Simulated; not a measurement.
## Geometry relaxation, with input and output: AlPH4ClOF (part 2 of 2)

AlPH4ClOF; RKS BLYP/def2-SVP. The input holds or restrains some coordinates. It belongs to a series of runs on one base structure; here: pulled along the bonds that form and break, towards end A.

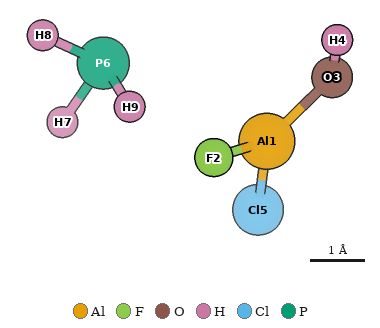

Fig. 1: The geometry at step 14 of the log (ball-and-stick view, seen at a tilt; atoms are numbered from 1 in the order of the input).

**Trajectory as extended XYZ, continued**
```
9
Properties=species:S:1:pos:R:3:forces:R:3 step=6 energy=-33228.43131
Al   -0.0064   -0.3815    0.0021    0.2732   0.6150   0.2423
F     0.0066   -0.6150    1.6767   -0.0960  -0.3728  -0.2778
O     1.4837   -0.1619   -0.8388   -0.3148  -0.4682   0.1274
H     1.9401   -0.9863   -1.0886    0.2343   0.1383  -0.0796
Cl   -1.8321   -0.1531   -1.0129   -0.1110  -0.1551   0.0048
P    -0.2093    2.9191    1.0468   -0.1525  -0.5216   0.6845
H    -1.6388    2.8727    0.7810    0.2183   0.0848   0.2594
H    -0.3211    3.0190    2.5068   -0.1755   0.4510  -0.4563
H    -0.2082    1.4954    1.4005    0.1241   0.2285  -0.5048
9
Properties=species:S:1:pos:R:3:forces:R:3 step=7 energy=-33228.52383
Al   -0.0433   -0.3217   -0.1122    0.0640  -0.2363   0.1648
F    -0.0403   -0.6141    1.5500   -0.0510  -0.1925  -0.0944
O     1.4819   -0.2561   -0.8939   -0.4817   0.0130  -0.1368
H     2.1129   -0.9886   -0.9898   -0.0228   0.0731   0.0654
Cl   -1.9826   -0.2820   -0.9921    0.4986   0.0755   0.0174
P    -0.1805    2.9191    1.1305    0.2519   0.3414  -0.3578
H    -1.5821    2.8903    0.8933   -0.3674   0.0578  -0.1320
H    -0.3770    3.1551    2.5183    0.0283   0.0625   0.3881
H    -0.1745    1.5064    1.3696    0.0802  -0.1946   0.0854
9
Properties=species:S:1:pos:R:3:forces:R:3 step=8 energy=-33228.59979
Al   -0.0931   -0.3838   -0.0823    0.0327  -0.0923   0.0522
F    -0.1504   -0.6331    1.5842    0.0734  -0.2330  -0.1219
O     1.3654   -0.2279   -0.9509   -0.1068  -0.1531  -0.0309
H     2.1403   -0.8117   -0.9005   -0.0046   0.1202   0.0933
Cl   -1.9320   -0.4216   -1.1052    0.0396   0.0757   0.0139
P    -0.1500    2.8929    1.1022   -0.0474   0.4890  -0.0061
H    -1.5842    2.9270    0.9265    0.0924  -0.0550   0.0316
H    -0.2422    3.1800    2.5159    0.0087  -0.0197  -0.0955
H    -0.1392    1.4866    1.3837   -0.0880  -0.1319   0.0633
9
Properties=species:S:1:pos:R:3:forces:R:3 step=9 energy=-33228.61880
Al   -0.0994   -0.3985   -0.0734    0.0709  -0.0584   0.0700
F    -0.1303   -0.6377    1.5949    0.0496  -0.2453  -0.1375
O     1.3226   -0.2745   -0.9968   -0.2681   0.0231  -0.0707
H     2.1422   -0.7589   -0.8492    0.3775  -0.0712   0.1382
Cl   -1.9037   -0.3999   -1.1324   -0.1964   0.0607  -0.0007
P    -0.1512    2.8821    1.0938   -0.0942   0.5021  -0.0060
H    -1.5883    2.9235    0.9484    0.0899  -0.0241   0.0063
H    -0.2178    3.1936    2.5049    0.0241  -0.0526  -0.1084
H    -0.1596    1.4786    1.3836   -0.0533  -0.1342   0.1088
9
Properties=species:S:1:pos:R:3:forces:R:3 step=10 energy=-33228.36174 accepted=F
Al   -0.1302   -0.4133   -0.0945   -0.0794  -0.1741   0.1819
F    -0.1152   -0.6498    1.5744    0.0328  -0.2013  -0.1401
O     1.2416   -0.3796   -1.0938    4.0067  -1.0174   1.2169
H     2.2356   -0.6467   -0.7191   -3.6303   1.0308  -1.2835
Cl   -1.9290   -0.3902   -1.1546   -0.2978   0.0682   0.0138
P    -0.1457    2.8644    1.0927   -0.0770   0.6175  -0.1289
H    -1.5805    2.9266    0.9910   -0.0020   0.0117  -0.0569
H    -0.1777    3.2285    2.4889    0.0630  -0.1247  -0.0318
H    -0.1844    1.4685    1.3885   -0.0161  -0.2106   0.2286
9
Properties=species:S:1:pos:R:3:forces:R:3 step=11 energy=-33228.65673
Al   -0.0961   -0.4059   -0.0953    0.0094  -0.0448   0.0862
F    -0.0754   -0.6459    1.5736    0.0159  -0.2431  -0.1458
O     1.3110   -0.3553   -1.0507    0.1430  -0.1690   0.0189
H     2.1682   -0.7179   -0.7665   -0.0167   0.1252   0.0118
Cl   -1.9256   -0.3188   -1.1111   -0.1223   0.0442   0.0221
P    -0.1679    2.8685    1.0826   -0.0415   0.4423  -0.0780
H    -1.6017    2.9125    0.9615   -0.0042   0.0055  -0.0168
H    -0.2092    3.2002    2.4842    0.0323  -0.0144  -0.0083
H    -0.1888    1.4710    1.3954   -0.0160  -0.1459   0.1098
9
Properties=species:S:1:pos:R:3:forces:R:3 step=12 energy=-33228.67846
Al   -0.0969   -0.4221   -0.1168   -0.0050  -0.0321   0.0571
F    -0.0627   -0.6585    1.5521    0.0157  -0.2352  -0.1299
O     1.3129   -0.4323   -1.0757    0.1756  -0.1097   0.1196
H     2.1907   -0.6430   -0.7043   -0.1382   0.0805  -0.0777
Cl   -1.9467   -0.2608   -1.0940   -0.0201   0.0148   0.0189
P    -0.1825    2.8507    1.0647   -0.0235   0.4058  -0.0781
H    -1.6174    2.9058    0.9798   -0.0150  -0.0001  -0.0119
H    -0.1790    3.2085    2.4594    0.0333   0.0112   0.0038
H    -0.2039    1.4602    1.4085   -0.0228  -0.1352   0.0982
9
Properties=species:S:1:pos:R:3:forces:R:3 step=13 energy=-33228.68833
Al   -0.0898   -0.4522   -0.1516    0.0999   0.0041   0.2038
F    -0.0789   -0.6587    1.5230    0.0057  -0.2409  -0.1642
O     1.3375   -0.5044   -1.0766    0.0060  -0.0259  -0.0285
H     2.2285   -0.6140   -0.7047   -0.0100  -0.0016   0.0153
Cl   -1.9282   -0.2336   -1.1279   -0.0652  -0.0031  -0.0421
P    -0.2276    2.8129    1.0466   -0.0455   0.3373  -0.0779
H    -1.6616    2.9190    1.0637   -0.0103   0.0298  -0.0018
H    -0.0901    3.2821    2.4002    0.0303   0.0394  -0.0053
H    -0.2752    1.4572    1.5010   -0.0109  -0.1390   0.1007
9
Properties=species:S:1:pos:R:3:forces:R:3 step=14 energy=-33228.68858 accepted=F
Al   -0.0624   -0.4592   -0.2002    0.1540  -0.0991   0.2624
F    -0.0948   -0.6603    1.4763    0.0214  -0.1684  -0.1973
O     1.3815   -0.6215   -1.0874    0.2070   0.0702   0.0449
H     2.2835   -0.6450   -0.7130   -0.2943  -0.0283  -0.0640
Cl   -1.8872   -0.2159   -1.1948   -0.0536   0.0144  -0.0692
P    -0.3281    2.7843    1.0391   -0.1585   0.4044   0.4580
H    -1.7578    2.9638    1.2273    0.2974  -0.0116  -0.0117
H     0.0349    3.4044    2.3268   -0.1592  -0.2935  -0.5455
H    -0.3552    1.4577    1.5996   -0.0143   0.1120   0.1224
9
Properties=species:S:1:pos:R:3:forces:R:3 step=15 energy=-33228.69495
Al   -0.0735   -0.4434   -0.1682    0.0373  -0.0727   0.1348
F    -0.0822   -0.6565    1.5050    0.0237  -0.2000  -0.1423
O     1.3585   -0.5473   -1.0835   -0.0087   0.0207  -0.0085
H     2.2462   -0.6485   -0.7011   -0.0172  -0.0065   0.0117
Cl   -1.9111   -0.2313   -1.1563    0.0029   0.0142  -0.0158
P    -0.2794    2.8119    1.0448   -0.0271   0.3885  -0.0531
H    -1.7109    2.9434    1.1420    0.0602  -0.0288   0.0267
H    -0.0409    3.3205    2.3755   -0.0032  -0.0337  -0.0997
H    -0.2922    1.4596    1.5155   -0.0680  -0.0818   0.1462
9
Properties=species:S:1:pos:R:3:forces:R:3 step=16 energy=-33228.70193
Al   -0.0632   -0.4609   -0.1872    0.0162   0.0062   0.1284
F    -0.0894   -0.6510    1.4884    0.0227  -0.2218  -0.1516
O     1.3787   -0.5759   -1.0855   -0.0129   0.0156  -0.0115
H     2.2648   -0.6561   -0.6945   -0.0214  -0.0176   0.0134
Cl   -1.8895   -0.2177   -1.1932    0.0313  -0.0144   0.0004
P    -0.3242    2.7905    1.0288   -0.1156   0.3213   0.1468
H    -1.7455    2.9573    1.2297    0.1410   0.0116  -0.0121
H     0.0292    3.3600    2.3171   -0.0465  -0.0784  -0.2296
H    -0.3463    1.4623    1.5700   -0.0147  -0.0224   0.1157
9
Properties=species:S:1:pos:R:3:forces:R:3 step=17 energy=-33228.70777
Al   -0.0610   -0.4650   -0.2125    0.0113   0.0264   0.1291
F    -0.1002   -0.6347    1.4651    0.0261  -0.2346  -0.1583
O     1.3888   -0.5839   -1.0972   -0.0019   0.0004  -0.0086
H     2.2676   -0.6794   -0.6932   -0.0160  -0.0091   0.0088
Cl   -1.8786   -0.2436   -1.2383    0.0237  -0.0100   0.0066
P    -0.3445    2.7667    1.0443   -0.0640   0.2798   0.0638
H    -1.7539    2.9637    1.2723    0.0746   0.0120  -0.0087
H     0.0527    3.4135    2.2766   -0.0229  -0.0533  -0.1570
H    -0.3563    1.4713    1.6566   -0.0309  -0.0116   0.1244
9
Properties=species:S:1:pos:R:3:forces:R:3 step=18 energy=-33228.71485
Al   -0.0293   -0.4597   -0.2552   -0.0346   0.0105   0.1311
F    -0.0893   -0.6029    1.4244    0.0468  -0.2206  -0.1756
O     1.4270   -0.6187   -1.1240    0.0866  -0.0075   0.0429
H     2.2910   -0.7620   -0.6989   -0.0706   0.0224  -0.0322
Cl   -1.8356   -0.2843   -1.3084    0.0025   0.0026   0.0010
P    -0.4330    2.7332    1.0707   -0.0435   0.3050   0.1842
H    -1.8007    3.0442    1.4159    0.1486   0.0117  -0.0477
H     0.1452    3.4802    2.1831   -0.1559  -0.2500  -0.2779
H    -0.4608    1.4782    1.7661    0.0201   0.1259   0.1742
9
Properties=species:S:1:pos:R:3:forces:R:3 step=19 energy=-33228.72051
Al   -0.0445   -0.4696   -0.2791   -0.0275   0.0682   0.1372
F    -0.1207   -0.5727    1.4031    0.0399  -0.2658  -0.1938
O     1.4275   -0.6149   -1.1236    0.0369  -0.0146   0.0147
H     2.2871   -0.7306   -0.6837   -0.0251   0.0127  -0.0103
Cl   -1.8377   -0.3458   -1.3636    0.0138  -0.0066   0.0170
P    -0.4297    2.7042    1.0918    0.0056   0.2021   0.0266
H    -1.7832    3.0530    1.4324    0.0428   0.0211  -0.0201
H     0.1673    3.4957    2.1472   -0.0707  -0.1235  -0.1421
H    -0.4515    1.4891    1.8491   -0.0158   0.1065   0.1708
9
Properties=species:S:1:pos:R:3:forces:R:3 step=20 energy=-33228.71772
Al   -0.0329   -0.4698   -0.2939   -0.0787   0.0671   0.1393
F    -0.1512   -0.5677    1.3858    0.0786  -0.2703  -0.1711
O     1.4570   -0.6374   -1.1024    0.0037   0.0300   0.0004
H     2.3099   -0.7170   -0.6438    0.0064  -0.0098   0.0060
Cl   -1.8049   -0.3369   -1.4087   -0.0019  -0.0322  -0.0184
P    -0.5424    2.6852    1.0763    0.0888   0.1499  -0.1652
H    -1.8009    3.1134    1.6170   -0.0187  -0.0096   0.0091
H     0.2549    3.4529    1.9940   -0.0121   0.0109  -0.0024
H    -0.4751    1.4857    1.8493   -0.0661   0.0640   0.2024
9
Properties=species:S:1:pos:R:3:forces:R:3 step=21 energy=-33228.71554 accepted=F
Al   -0.0508   -0.4726   -0.2861   -0.0071   0.0614   0.1337
F    -0.1329   -0.5660    1.3960    0.0413  -0.2724  -0.1824
O     1.4270   -0.6097   -1.1225    0.0059  -0.0094   0.0055
H     2.2854   -0.7099   -0.6774   -0.0074   0.0095  -0.0010
Cl   -1.8425   -0.3804   -1.3753    0.0093  -0.0008   0.0083
P    -0.4206    2.6995    1.0959   -0.1509   0.3427   0.1561
H    -1.7864    3.0674    1.4269    0.2950  -0.0513  -0.0526
H     0.1853    3.4898    2.1565   -0.1391  -0.1674  -0.2409
H    -0.4499    1.4903    1.8597   -0.0471   0.0878   0.1734
9
Properties=species:S:1:pos:R:3:forces:R:3 step=22 energy=-33228.72291
Al   -0.0521   -0.4707   -0.3030   -0.0535   0.0421   0.1181
F    -0.1686   -0.5602    1.3776    0.0546  -0.2655  -0.1833
O     1.4455   -0.6072   -1.1048    0.0011   0.0191   0.0081
H     2.2965   -0.6800   -0.6408   -0.0111   0.0030  -0.0007
Cl   -1.8228   -0.4260   -1.4318    0.0327  -0.0039   0.0182
P    -0.4896    2.6831    1.0930   -0.0241   0.1390  -0.1247
H    -1.7751    3.1211    1.5670    0.0371  -0.0057  -0.0282
H     0.2610    3.4611    2.0415   -0.0035  -0.0197  -0.0101
H    -0.4804    1.4870    1.8750   -0.0332   0.0915   0.2025
```

This output came from the following input.

**Input file**
```yaml
crystal:
  periodic: [false, false, false]
  atoms:
    - { symbol: Al, position_ang: [0.0, 0.0, 0.0] }
    - { symbol: F, position_ang: [0.0, 0.0, 2.04] }
    - { symbol: O, position_ang: [1.5415, 0.0, -0.89] }
    - { symbol: H, position_ang: [1.8414, -0.9519, -1.0449] }
    - { symbol: Cl, position_ang: [-1.9312, 0.0, -1.115] }
    - { symbol: P, position_ang: [-0.3227, 2.427, 0.8135] }
    - { symbol: H, position_ang: [-1.6424, 2.8563, 0.5127] }
    - { symbol: H, position_ang: [-0.1141, 2.4883, 2.2168] }
    - { symbol: H, position_ang: [-0.158, 1.1887, 1.9406] }
basis:
  gaussian: { orbitals: def2-SVP }
hamiltonian:
  xc: blyp
relax:
  f_tol: 0.15
  max_steps: 25
  restrain:
    - { distance: [0, 5], at: 3.48, k: 30.0 }
    - { distance: [8, 1], at: 2.12, k: 30.0 }
    - { distance: [0, 1], at: 1.69, k: 30.0 }
    - { distance: [8, 5], at: 1.42, k: 30.0 }
```

Launch command:
```bash
dft run input.yaml --threads 2 --pin off --max-ram 3072MiB --backend cpu --events-out ev --progress --plain --runs-dir out
```

**Summary**

| quantity | value |
| --- | --- |
| outcome | converged under the restraints of the input |
| total energy | −33228.7233 eV |
| mean-field energy | −33228.7233 eV |
| largest force (length of the vector) at the end, held atoms and coordinates included | 0.327 eV/Å |
| hardware | 2 threads of Arm Neoverse V2, 24 GiB of memory available, shared host |
| wall time | 47 s (CPU time 90 s) |
| peak memory | 0.17 GiB |
